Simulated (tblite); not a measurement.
# C4H7Al: molecular dynamics

C4H7Al, SMILES CC1=[CH][AlH][CH2]1, computed with IPEA1-xTB, R-SCC (tblite 0.8.0).

The geometry: force field.

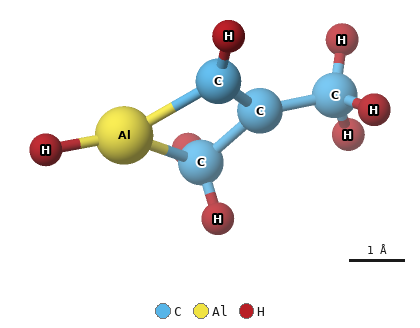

The structure as given in the input (ball-and-stick view, seen at a tilt). Sticks mark near contacts.

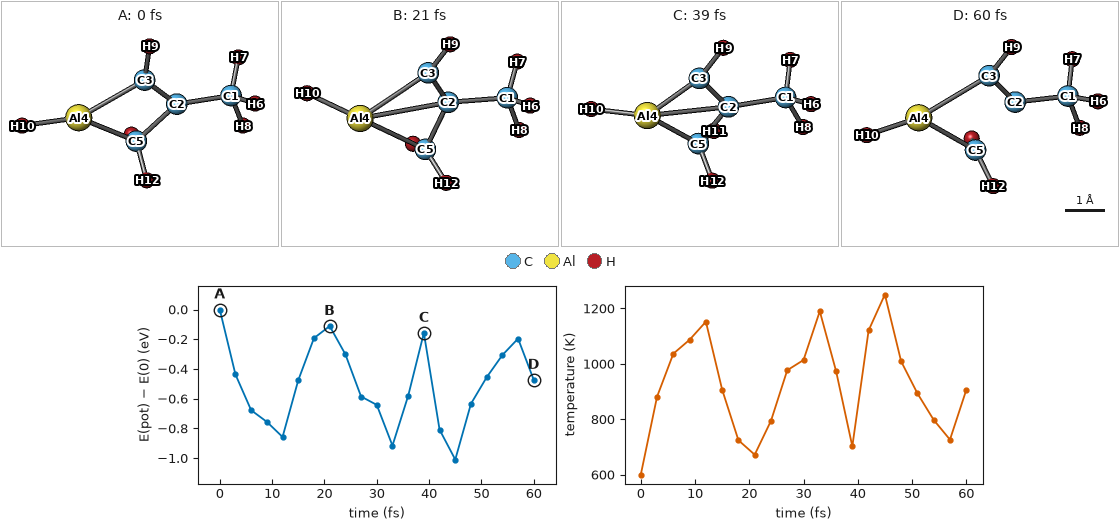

Frames of the molecular dynamics (ball-and-stick, seen at a tilt) above the curves, on which the letters mark them. The trajectory kept here has 21 frames over 60 fs. The temperature starts at 600 K, ranges from 600 to 1250 K and averages 962 K over the second half. The potential energy ends 0.474 eV below its first value. After an unweighted best fit of the last frame on the first, the root-mean-square displacement is 0.23 Å, and H9 has moved furthest (0.48 Å).

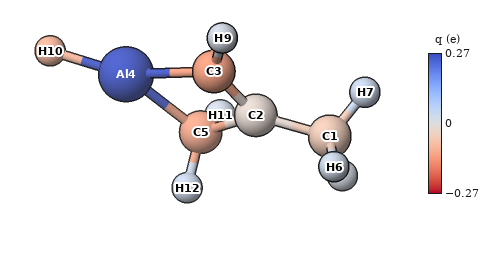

Mulliken charges, as the colour of each atom (ball-and-stick view, seen at a tilt; atoms are numbered from 1 in the order of the input). By element: C −0.12 to −0.02, Al +0.26 and H −0.09 to +0.04 e.

The input and output of the run follow.

The input (script.py)
```python
import json
import numpy as np
from ase.io import read
from tblite.ase import TBLite
from ase.units import Hartree
from ase.units import Debye
from ase import units
from ase.md.velocitydistribution import MaxwellBoltzmannDistribution, Stationary, ZeroRotation
from ase.md.verlet import VelocityVerlet

mol = read("molecule.xyz")
start = mol.get_positions()

mol.calc = TBLite(method="IPEA1-xTB", charge=0, verbosity=0)
MaxwellBoltzmannDistribution(mol, temperature_K=600, rng=np.random.default_rng(946))
Stationary(mol)
ZeroRotation(mol)
dyn = VelocityVerlet(mol, timestep=0.25 * units.fs, trajectory="md.traj", logfile="-", loginterval=12)
dyn.run(240)
print(f"Potential energy: {mol.get_potential_energy() / Hartree:.6f} Eh")
print(f"Dipole: {np.linalg.norm(mol.get_dipole_moment()) / Debye:.4f} D")
print("Charges:", np.round(mol.get_charges(), 4))
print("Final positions (angstrom):")
for a in mol:
    print(f"{a.symbol:<2} {a.x:12.6f} {a.y:12.6f} {a.z:12.6f}")
json.dump(dict(energy=mol.get_potential_energy(), forces=mol.get_forces().tolist(), dipole=mol.get_dipole_moment().tolist(), charges=mol.get_charges().tolist(),
               symbols=mol.get_chemical_symbols(), start=start.tolist(), final=mol.positions.tolist()), open("results.json", "w"))
```

File molecule.xyz
```
12

C     -1.461700    -0.596500     0.941500
C     -0.262300    -0.072900     0.275400
C      0.818700     0.591500     0.743900
Al     1.917700     0.724300    -0.938800
C      0.236500    -0.143400    -1.163900
H     -2.050500     0.324400     1.375100
H     -1.229500    -1.279600     1.729600
H     -2.122700    -1.024900     0.170000
H      1.127000     0.959700     1.788900
H      3.179700     1.224000    -1.626600
H      0.349400    -1.190000    -1.451500
H     -0.425400     0.428200    -1.809400
```

Launched with:
```bash
python script.py
```

What the program printed
```
Time[ps]      Etot[eV]     Epot[eV]     Ekin[eV]    T[K]
0.0000        -399.0992    -400.0306       0.9314   600.5
0.0030        -399.0999    -400.4676       1.3677   881.8
0.0060        -399.0994    -400.7078       1.6084  1036.9
0.0090        -399.0995    -400.7859       1.6864  1087.2
0.0120        -399.1000    -400.8875       1.7875  1152.4
0.0150        -399.0992    -400.5061       1.4069   907.0
0.0180        -399.0996    -400.2232       1.1236   724.4
0.0210        -399.0993    -400.1421       1.0428   672.3
0.0240        -399.0992    -400.3316       1.2324   794.5
0.0270        -399.0999    -400.6156       1.5156   977.1
0.0300        -399.0990    -400.6719       1.5729  1014.0
0.0330        -399.1000    -400.9458       1.8458  1190.0
0.0360        -399.0999    -400.6112       1.5113   974.3
0.0390        -399.0986    -400.1881       1.0895   702.4
0.0420        -399.1002    -400.8386       1.7384  1120.7
0.0450        -399.1000    -401.0396       1.9396  1250.5
0.0480        -399.0992    -400.6643       1.5650  1009.0
0.0510        -399.1000    -400.4863       1.3863   893.7
0.0540        -399.0995    -400.3372       1.2377   797.9
0.0570        -399.0993    -400.2263       1.1270   726.6
0.0600        -399.0999    -400.5042       1.4043   905.3
Potential energy: -14.718258 Eh
Dipole: 1.8514 D
Charges: [-0.0525 -0.0176 -0.1248  0.2562 -0.12    0.0264  0.0339  0.017   0.017
 -0.0944  0.0235  0.0351]
Final positions (angstrom):
C     -1.382732    -0.555010     0.920950
C     -0.183498     0.026460     0.358270
C      0.781119     0.696707     0.960086
Al     1.926174     0.652595    -0.948209
C      0.165447    -0.201094    -1.400430
H     -2.095059     0.158696     1.407177
H     -1.102225    -1.306315     1.617756
H     -2.058827    -0.965674     0.111944
H      0.610198     0.923629     2.027262
H      2.990268     1.386103    -1.733244
H      0.314781    -1.281570    -1.555822
H     -0.643458     0.201834    -1.947284
```

Trajectory as extended XYZ (Å, eV, eV/Å), 17 of the 21 frames kept, from step=0 to step=240
```
12
Properties=species:S:1:pos:R:3:forces:R:3 step=0 time_fs=0.0 energy=-400.03061 temperature=600.5
C    -1.4617   -0.5965    0.9415   -2.2642   2.9308  -0.7869
C    -0.2623   -0.0729    0.2754    3.9618   1.6157  -0.2734
C     0.8187    0.5915    0.7439    3.1014   2.4316   4.5432
Al    1.9177    0.7243   -0.9388    0.1928   0.5560   1.3219
C     0.2365   -0.1434   -1.1639   -2.3115  -2.1338  -3.1080
H    -2.0505    0.3244    1.3751    1.3115  -2.2543  -0.7003
H    -1.2295   -1.2796    1.7296    0.0595  -0.5680   0.5605
H    -2.1227   -1.0249    0.1700    0.1449  -0.2365   0.6233
H     1.1270    0.9597    1.7889   -1.8457  -0.9506  -0.4866
H     3.1797    1.2240   -1.6266   -0.1362  -0.0711   0.1718
H     0.3494   -1.1900   -1.4515   -1.0525  -0.7049  -0.9038
H    -0.4254    0.4282   -1.8094   -1.1618  -0.6150  -0.9617
12
Properties=species:S:1:pos:R:3:forces:R:3 step=12 time_fs=3.0 energy=-400.46757 temperature=881.8
C    -1.4828   -0.5896    0.9432   -0.5464   1.1609  -1.9208
C    -0.2393   -0.1078    0.2929    3.5137   2.1916  -1.2025
C     0.8187    0.6079    0.7507    1.7611   0.9573   2.1386
Al    1.9272    0.7336   -0.9532   -0.6498   0.2380   1.8150
C     0.2359   -0.1290   -1.1674   -4.5517  -1.9039  -3.9285
H    -1.9396    0.3143    1.3878   -0.3808  -0.6162  -0.3767
H    -1.2833   -1.2502    1.7563    0.1899  -0.9719   0.5399
H    -2.1241   -1.0506    0.1407    0.4033   0.4815   1.4191
H     0.9795    0.8636    1.7760   -0.5416   0.1585   1.9554
H     3.2411    1.1486   -1.4853    0.2819   0.0937  -0.1689
H     0.2527   -1.1885   -1.4202   -0.2114  -0.9229  -0.9943
H    -0.5689    0.3216   -1.8639    0.7318  -0.8667   0.7238
12
Properties=species:S:1:pos:R:3:forces:R:3 step=24 time_fs=6.0 energy=-400.70783 temperature=1036.9
C    -1.5053   -0.5765    0.9331    4.2131  -2.3023   0.9797
C    -0.1918   -0.1275    0.3019    1.7590   1.8801  -1.9609
C     0.8318    0.6320    0.7760    0.4315   0.1068   3.3674
Al    1.9348    0.7437   -0.9618   -1.2110  -0.1797   1.8070
C     0.2041   -0.1300   -1.1979   -3.9294  -4.1683  -2.6151
H    -1.8661    0.2766    1.3837   -1.9301   2.4421   0.9556
H    -1.3230   -1.2885    1.8130   -0.0635   0.8407  -1.6800
H    -2.1065   -1.0489    0.2083   -1.2471  -0.4836  -0.8814
H     0.7787    0.7707    1.8869    0.3753   0.3373  -0.3015
H     3.3222    1.0798   -1.3558    0.1411   0.0722  -0.1725
H     0.1399   -1.2494   -1.4671    0.7998   0.9309  -0.1109
H    -0.6644    0.1530   -1.8701    0.6611   0.5237   0.6125
12
Properties=species:S:1:pos:R:3:forces:R:3 step=48 time_fs=12.0 energy=-400.88751 temperature=1152.4
C    -1.4860   -0.5593    0.9267    0.3668   1.6930  -2.2066
C    -0.0751   -0.1295    0.2782   -2.0924   0.9918  -1.3612
C     0.8567    0.6744    0.8949   -1.0459  -1.7338  -1.5864
Al    1.9379    0.7612   -0.9624   -1.5388  -0.6260   1.5421
C     0.0821   -0.2102   -1.2916   -0.0979   0.1808   1.4039
H    -1.9724    0.3565    1.3732    0.7013  -1.1302  -0.7351
H    -1.3703   -1.2705    1.6972    0.6445  -0.9933   1.3656
H    -2.2377   -1.0468    0.2248    1.5406   1.1218   0.5079
H     0.5561    0.7030    1.9329    0.9111   0.8121   1.0199
H     3.4709    0.9537   -1.1356   -0.6047  -0.0100  -0.1590
H     0.1418   -1.2492   -1.5807    0.5953  -1.1133  -0.2072
H    -0.8534    0.0457   -1.8387    0.6201   0.8069   0.4160
12
Properties=species:S:1:pos:R:3:forces:R:3 step=60 time_fs=15.0 energy=-400.50613 temperature=907.0
C    -1.4629   -0.5364    0.9122    3.7656  -2.8844  -0.4700
C    -0.0331   -0.1182    0.2500   -2.9935   0.6331   0.2415
C     0.8588    0.6801    0.9543   -0.5651  -1.8608  -4.6624
Al    1.9322    0.7672   -0.9551   -1.7745  -0.7193   1.4929
C     0.0183   -0.2622   -1.3274    1.1047   0.8731   1.6599
H    -1.9801    0.2755    1.2776   -0.7320   2.8243   1.6085
H    -1.3291   -1.3206    1.7226    0.1193   1.3323  -1.0404
H    -2.1951   -0.9468    0.2449    0.1255  -0.7562  -1.3183
H     0.5723    0.7630    1.9642    0.1881   0.4501   1.8403
H     3.4803    0.8900   -1.0444   -0.3828   0.0295  -0.2496
H     0.2383   -1.3131   -1.6431   -0.6768   0.7920   0.1938
H    -0.9418    0.1280   -1.8161    1.8215  -0.7137   0.7038
12
Properties=species:S:1:pos:R:3:forces:R:3 step=72 time_fs=18.0 energy=-400.22317 temperature=724.4
C    -1.4179   -0.5271    0.8940    0.8593   1.2172  -0.2000
C    -0.0123   -0.1023    0.2236   -3.2679   0.2712   1.7605
C     0.8563    0.6733    0.9841   -0.6621  -0.8313  -1.8431
Al    1.9209    0.7710   -0.9431   -1.9675  -0.7636   1.4121
C    -0.0359   -0.3080   -1.3503    4.6948   0.9851   3.3233
H    -2.0080    0.3569    1.2803    1.5546  -0.8292   0.0309
H    -1.2743   -1.2812    1.6836   -0.0107   0.5292  -0.3217
H    -2.1294   -0.8956    0.1708    0.1589  -0.7835  -0.6920
H     0.6136    0.8546    2.1096    0.5247  -0.6313  -2.6347
H     3.4582    0.8288   -0.9745    0.0301   0.0621  -0.3114
H     0.2819   -1.3251   -1.6915   -1.2282   0.8793   0.3189
H    -0.9023    0.1653   -1.7470   -0.6861  -0.1053  -0.8429
12
Properties=species:S:1:pos:R:3:forces:R:3 step=96 time_fs=24.0 energy=-400.33156 temperature=794.5
C    -1.3208   -0.4825    0.8326    1.0898  -3.4071   0.3679
C    -0.0346   -0.0672    0.2086   -0.7600  -0.3870   0.9580
C     0.8472    0.6429    0.9815    1.6561  -0.6510  -7.1659
Al    1.8796    0.7709   -0.9055   -1.4565  -0.8906   1.1849
C    -0.0532   -0.3545   -1.3245    2.4109   3.4635   0.7815
H    -1.7572    0.3441    1.2736   -1.6275   2.2049   1.0121
H    -1.1505   -1.2301    1.6593   -0.2778   0.5875  -1.1140
H    -1.9039   -0.9082    0.0324   -1.0350  -0.3860   0.2698
H     0.7489    0.8977    1.9692   -0.8049   0.2884   2.8736
H     3.4367    0.7220   -0.9202    0.0613   0.0672  -0.4280
H     0.1281   -1.3468   -1.7617   -0.6375   0.1995   0.8029
H    -0.9353    0.1920   -1.7902    1.3812  -1.0894   0.4572
12
Properties=species:S:1:pos:R:3:forces:R:3 step=108 time_fs=27.0 energy=-400.61555 temperature=977.1
C    -1.2724   -0.4719    0.7969   -2.2061  -1.4603   3.9278
C    -0.0600   -0.0527    0.2142    1.2158  -0.3523  -1.2649
C     0.8560    0.6233    0.9221    2.0446   1.4679  -0.6711
Al    1.8514    0.7668   -0.8808   -0.6168  -1.0662   0.7492
C    -0.0288   -0.3404   -1.2925    2.7543   0.6442  -0.7446
H    -1.6898    0.4127    1.3052   -0.8305  -0.6011  -0.4856
H    -1.1036   -1.2179    1.6178   -0.2074   0.4734  -0.6855
H    -1.8444   -0.9412    0.0408   -1.8388  -0.3507  -0.4186
H     0.7470    0.8980    2.0203   -0.2063  -0.7129  -1.8260
H     3.4394    0.6776   -0.9452   -0.3794   0.1303  -0.4040
H    -0.0199   -1.4018   -1.7391    0.1322   1.4866   1.6666
H    -0.8756    0.1195   -1.8153    0.1383   0.3410   0.1567
12
Properties=species:S:1:pos:R:3:forces:R:3 step=120 time_fs=30.0 energy=-400.67191 temperature=1014.0
C    -1.2408   -0.4732    0.7850   -7.0117  -0.1026   1.7433
C    -0.0771   -0.0403    0.2109    2.3048   0.2157  -3.0504
C     0.8793    0.6131    0.8547    1.8199   1.8653   1.7575
Al    1.8212    0.7592   -0.8539    0.4038  -1.1149  -0.1351
C     0.0152   -0.3198   -1.2646    2.3126   0.6749  -0.7154
H    -1.7000    0.4520    1.3083   -0.0718  -2.0695  -1.1269
H    -1.0711   -1.1832    1.5373    0.2184  -1.5316   1.8398
H    -1.9178   -0.9901    0.0342    0.3372   1.2159   1.2900
H     0.7259    0.8496    1.9584    0.2415  -0.3051  -1.6229
H     3.4113    0.6445   -1.0046   -0.5978   0.1989  -0.3257
H    -0.1569   -1.3551   -1.5866    0.8743  -0.6065   0.7189
H    -0.8045    0.0762   -1.8309   -0.8312   1.5595  -0.3732
12
Properties=species:S:1:pos:R:3:forces:R:3 step=132 time_fs=33.0 energy=-400.94581 temperature=1190.0
C    -1.2541   -0.4790    0.7883   -3.2066  -3.5245   2.2293
C    -0.0789   -0.0265    0.1875    1.1348   0.5236  -1.7989
C     0.9153    0.6153    0.7968    0.8534   0.8303   0.0472
Al    1.7923    0.7481   -0.8275    1.6908  -0.8657  -1.6458
C     0.0739   -0.2944   -1.2437   -0.8535   0.3738  -2.8326
H    -1.7300    0.3484    1.2360   -1.1488   1.2418   1.1239
H    -1.0290   -1.2394    1.5696   -0.3161   0.5161  -0.2094
H    -1.9801   -0.9551    0.1147    0.2505   0.1415  -0.0687
H     0.7201    0.7823    1.7978    0.0659   0.9071   3.1620
H     3.3345    0.6282   -1.0923   -0.4099   0.2229  -0.2711
H    -0.2253   -1.3434   -1.3726    0.9175  -0.5928  -0.4727
H    -0.7792    0.1455   -1.8629    1.0220   0.2258   0.7368
12
Properties=species:S:1:pos:R:3:forces:R:3 step=144 time_fs=36.0 energy=-400.61121 temperature=974.3
C    -1.2905   -0.5054    0.8078    0.3438  -0.7413   2.6948
C    -0.0733   -0.0090    0.1526   -1.0490   0.7343   1.8639
C     0.9559    0.6245    0.7462   -2.0248   0.7806   6.0902
Al    1.7691    0.7343   -0.8067    3.3166  -0.3294  -3.8843
C     0.1278   -0.2678   -1.2420   -2.0499  -2.0560  -3.2630
H    -1.8400    0.3184    1.2401    0.1485   0.5783   0.9526
H    -1.0116   -1.2668    1.5994   -0.6139   1.1175  -0.8783
H    -2.0330   -0.9136    0.1832   -0.7089  -1.2692  -1.6266
H     0.7312    0.7763    1.8246    0.8230   0.4371  -0.1970
H     3.2256    0.6310   -1.2037    0.1927   0.2394  -0.2764
H    -0.2125   -1.3704   -1.2014    1.0741   1.0897  -1.7337
H    -0.6853    0.2392   -1.8445    0.5479  -0.5809   0.2577
12
Properties=species:S:1:pos:R:3:forces:R:3 step=168 time_fs=42.0 energy=-400.83863 temperature=1120.7
C    -1.3775   -0.5484    0.8689    1.7795   0.4427  -1.7517
C    -0.0874    0.0404    0.1373   -1.3870  -0.3976   3.9002
C     0.9847    0.6559    0.7788   -2.9728  -0.6309   1.3976
Al    1.7570    0.7049   -0.8050    4.1846   0.3498  -3.7664
C     0.2040   -0.2534   -1.2946   -1.6698   1.0633  -0.7994
H    -1.9133    0.2400    1.3647   -0.1872   0.7150   0.3196
H    -1.0534   -1.2572    1.6359   -0.1176  -0.1026  -0.3478
H    -2.0861   -1.0037    0.1421    0.8877   0.1229   0.5520
H     0.9297    0.8591    1.8025   -0.2323   0.5368   2.2935
H     3.0970    0.7035   -1.4973    0.4400   0.3396  -0.0094
H     0.0087   -1.3009   -1.3205   -0.4219  -1.4928  -1.4122
H    -0.5311    0.3402   -1.8804   -0.3031  -0.9460  -0.3761
12
Properties=species:S:1:pos:R:3:forces:R:3 step=180 time_fs=45.0 energy=-401.03956 temperature=1250.5
C    -1.4134   -0.5549    0.8833    5.0396  -0.2397   0.7252
C    -0.1105    0.0643    0.1718   -0.7472  -1.5754   2.3497
C     0.9649    0.6690    0.8358   -1.8731  -0.4158  -0.0730
Al    1.7711    0.6915   -0.8239    3.5307   0.5374  -1.9969
C     0.2271   -0.2486   -1.3328   -2.9745  -0.5476  -0.4672
H    -1.8988    0.2003    1.4365   -1.0559   1.2843   0.3958
H    -1.0759   -1.3064    1.6747   -0.2980   1.0063  -1.4617
H    -1.9964   -1.0501    0.1672   -1.2688  -0.6491  -1.1686
H     1.0418    0.9440    1.8843   -0.7325  -0.1721   0.1343
H     3.0970    0.7807   -1.6549   -0.1192   0.2857   0.4481
H     0.1048   -1.3603   -1.5807   -0.1281   1.5946   0.4295
H    -0.5348    0.3119   -1.9803    0.6270  -1.1087   0.6847
12
Properties=species:S:1:pos:R:3:forces:R:3 step=192 time_fs=48.0 energy=-400.66429 temperature=1009.0
C    -1.4181   -0.5615    0.8996    0.9487   2.4544  -0.9836
C    -0.1389    0.0772    0.2232    0.0350  -1.8912   0.7599
C     0.9318    0.6791    0.8922   -0.6129   0.0965  -0.0910
Al    1.7964    0.6798   -0.8494    2.2693   0.5949  -0.6594
C     0.2306   -0.2468   -1.3735   -1.2942  -0.9875   1.0691
H    -1.9567    0.2445    1.5225    0.5338  -1.5649  -1.8558
H    -1.1149   -1.2914    1.6138    0.6877  -0.8116   0.8143
H    -1.9838   -1.1257    0.1286   -0.1430   1.1702   0.7228
H     1.0890    1.0152    1.9885   -1.2882  -1.0109  -2.2362
H     3.0896    0.8821   -1.7754   -0.3189   0.1699   0.7218
H     0.1874   -1.3136   -1.8077   -0.0592   1.1097   1.8059
H    -0.5025    0.2031   -2.0354   -0.7581   0.6704  -0.0679
12
Properties=species:S:1:pos:R:3:forces:R:3 step=216 time_fs=54.0 energy=-400.33721 temperature=797.9
C    -1.4016   -0.5462    0.9109    2.1159  -2.2774   0.9576
C    -0.1855    0.0661    0.3306    2.0276  -0.9081  -2.7370
C     0.8511    0.6921    0.9684    0.2409  -0.6628  -4.1216
Al    1.8639    0.6622   -0.9042   -0.5172   0.6451   0.8976
C     0.2108   -0.2393   -1.4218   -1.6359   1.6794   1.7107
H    -2.0379    0.1270    1.3987   -0.9223   1.5963   1.3430
H    -1.0683   -1.3756    1.6278   -0.6219   1.4597  -0.8811
H    -1.9986   -1.0248    0.1863   -0.8755  -0.8663  -1.4824
H     0.9137    1.0056    1.9797   -0.4334   0.0139   1.0960
H     3.0128    1.1213   -1.8370    0.1727   0.0558   0.4887
H     0.3399   -1.2322   -1.8848   -0.4872  -0.5825   1.3103
H    -0.6047    0.1700   -2.1168    0.9362  -0.1532   1.4181
12
Properties=species:S:1:pos:R:3:forces:R:3 step=228 time_fs=57.0 energy=-400.22631 temperature=726.6
C    -1.3807   -0.5520    0.9161   -3.7357   0.6092  -0.0181
C    -0.1904    0.0485    0.3611    1.6370  -0.5839  -4.6928
C     0.8107    0.6911    0.9640    1.5596   1.0768   0.5459
Al    1.8974    0.6565   -0.9283   -1.4852   0.5301   1.3491
C     0.1875   -0.2178   -1.4229    0.1844  -0.8931   3.1566
H    -2.1339    0.1661    1.4058    1.9002  -0.8244  -0.2366
H    -1.0744   -1.3261    1.6005   -0.2507  -0.4155   0.5881
H    -2.0532   -0.9802    0.1487    0.7200  -0.2713   0.1311
H     0.7600    0.9951    2.0901    0.0402  -0.8503  -2.4981
H     2.9830    1.2497   -1.7964    0.4638   0.1051   0.2434
H     0.3718   -1.3190   -1.7663   -1.1161   1.7972   1.1738
H    -0.6234    0.1943   -2.0413    0.0825  -0.2798   0.2576
12
Properties=species:S:1:pos:R:3:forces:R:3 step=240 time_fs=60.0 energy=-400.50420 temperature=905.3
C    -1.3827   -0.5550    0.9210   -3.7279   0.4024  -1.4418
C    -0.1835    0.0265    0.3583    1.0326  -0.4719  -5.6141
C     0.7811    0.6967    0.9601    2.0737   0.8900  -0.4178
Al    1.9262    0.6526   -0.9482   -1.8755   0.6206   1.5138
C     0.1655   -0.2011   -1.4004    1.3772  -0.2835   5.4505
H    -2.0951    0.1587    1.4072    1.1470  -0.1920   0.0021
H    -1.1022   -1.3063    1.6178   -0.0332  -1.0965   0.8400
H    -2.0588   -0.9657    0.1119    1.0961  -0.0945   0.9727
H     0.6102    0.9236    2.0273    0.5658  -0.0253  -0.3023
H     2.9903    1.3861   -1.7332    0.3801   0.0056   0.2060
H     0.3148   -1.2816   -1.5558   -0.8047   0.0175  -0.2019
H    -0.6435    0.2018   -1.9473   -1.2312   0.2279  -1.0073
```

Results in brief

```tsv
quantity	value
outcome	finished
mean temperature over the second half	962 K
trajectory	21 frames kept, 60 fs
potential energy (last step)	−14.718258 hartree
largest force (last step)	5.728 eV/Å
dipole moment (last step)	1.85 D
hardware	1 thread of Intel Xeon @ 2.50GHz (Skylake/Cascade Lake), 189 GiB of memory available, shared host
wall time	6.9 s
peak memory	0.11 GiB
```

Settings chosen away from the usual ones: time_step. So short a trajectory is not equilibrated.
